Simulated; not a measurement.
# Heat capacity of Bi from its phonons

A single layer of Bi with a hexagonal cell, 1.7 Å from its lowest to its highest nuclei; a = 4.340 Å in the plane. The phonons behind the curve were computed with PBE by linear response on a 3 × 3 × 1 mesh of wavevectors (a plane-wave cutoff of 420 eV and 9 × 9 × 1 k-points).

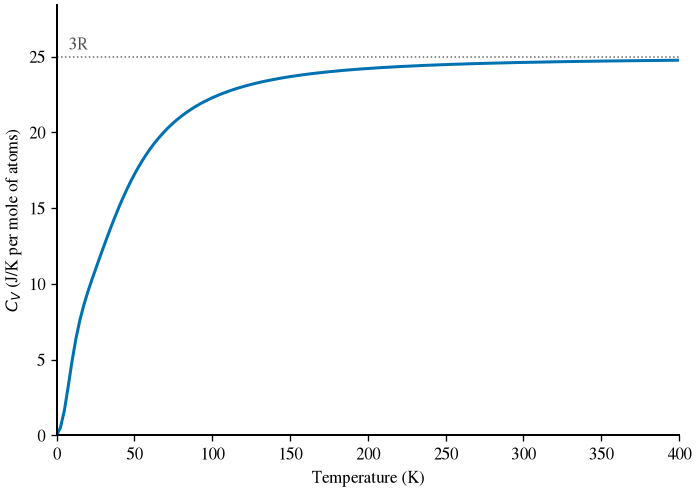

At 300 K the heat capacity is 24.6 J/K per mole of atoms, 99 % of the classical 3R = 24.9. Half of 3R is reached at 30 K and 90 % at 104 K. The highest phonon frequency is 140 cm⁻¹, which corresponds to 201 K: far below that temperature the stiffest modes are hardly excited. All of this is harmonic, at constant volume.

The run (DFPT phonons, PBE, Bi, 2 atoms, k-mesh 9×9×1, cutoff 420 eV, q-mesh 3×3×1) took 54 s on 8 threads of Arm Neoverse V1, shared host.
